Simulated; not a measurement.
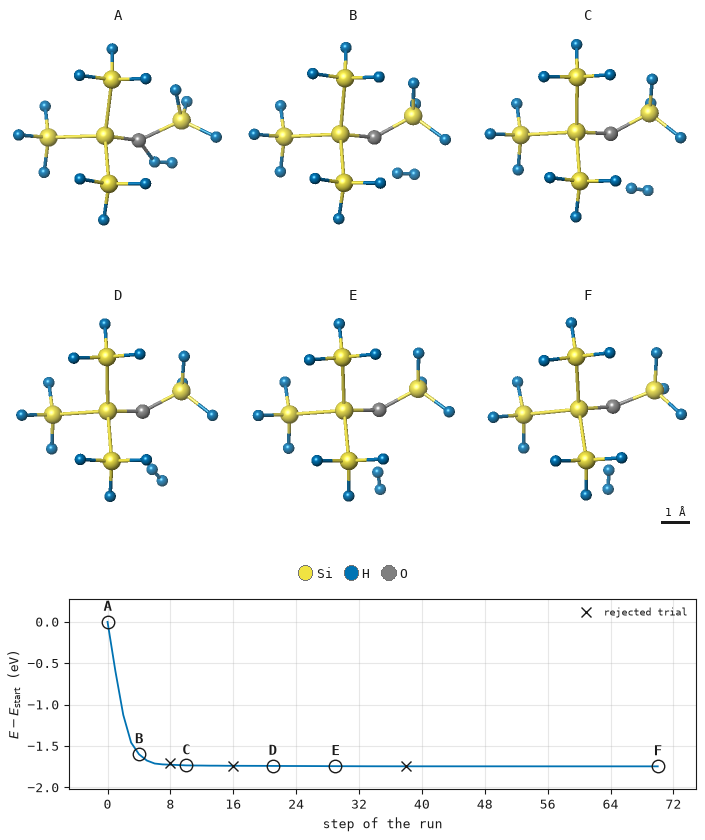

Frames of a relaxation of Si5H14O (started from a transition state, displaced along its imaginary mode), marked on the history of the run. Style: ball-and-stick. Shown at a tilt.

These are results of an electronic-structure code, RKS PBE0-D4/def2-TZVP, not measurements. (force threshold 0.005 eV/Å; at most 200 steps)

### Describe the path.

The energy falls by 1.746 eV in 67 accepted moves (70 points after the start). The largest force component goes from 1.6 to 0.0031 eV/Å. The line search rejected the trial steps at points 8, 16, 38 of the run, counted from 0. The forces were under the threshold at step 47 (counted from 0), but the run went on from there. The largest move after the best rigid fit is that of an H atom, 2.11 Å. By element the largest moves are H 2.11 Å, O 0.53 Å, Si 0.46 Å. Some distances before and after: H–Si 1.884 → 4.271 Å, H–Si 1.898 → 3.586 Å, H–O 1.382 → 2.717 Å, O–Si 1.772 → 1.638 Å. Bond angles that change, for instance: O–Si–H 92.2° → 109.8°, O–Si–H 119.7° → 108.2°, O–Si–H 121.4° → 110.2°. Among other motions, groups turn about O–Si by about 30°. The run took about 90 s of wall time on a shared GPU. From step 0 to 4: H atoms move most (0.70 Å), energy −1.599 eV. From step 4 to 10: an H atom moves most (0.69 Å), energy −0.135 eV. From step 10 to 21: an H atom moves most (0.67 Å), energy −0.006 eV. From step 21 to 29: an H atom moves most (0.71 Å), energy −0.003 eV. From step 29 to 70: an H atom moves most (0.35 Å), energy −0.002 eV.

```tsv
step	E − E(0), eV	largest force component, eV/Å	note
0	0.0000	1.6211	
1	-0.5958	1.7023	
2	-1.1241	1.5503	
3	-1.4586	0.6685	
4	-1.5994	0.3200	
5	-1.6752	0.1983	
6	-1.7115	0.0641	
7	-1.7219	0.2316	
8	-1.7071	0.7297	rejected
9	-1.7298	0.0834	
10	-1.7340	0.0392	
13	-1.7372	0.0410	
16	-1.7373	0.0703	rejected
19	-1.7395	0.1072	
23	-1.7412	0.0856	
26	-1.7421	0.1154	
29	-1.7432	0.2108	
32	-1.7442	0.0060	
35	-1.7448	0.0706	
38	-1.7450	0.0182	rejected
42	-1.7451	0.0074	
45	-1.7452	0.0085	
48	-1.7452	0.0078	
51	-1.7452	0.0101	
54	-1.7453	0.0192	
57	-1.7454	0.0123	
61	-1.7455	0.0069	
64	-1.7455	0.0057	
67	-1.7455	0.0076	
70	-1.7455	0.0031
```

Hardware: one NVIDIA H100 GPU, with 4 threads of AMD EPYC 7R13. The host and GPU were shared with other jobs. The program was a development build.
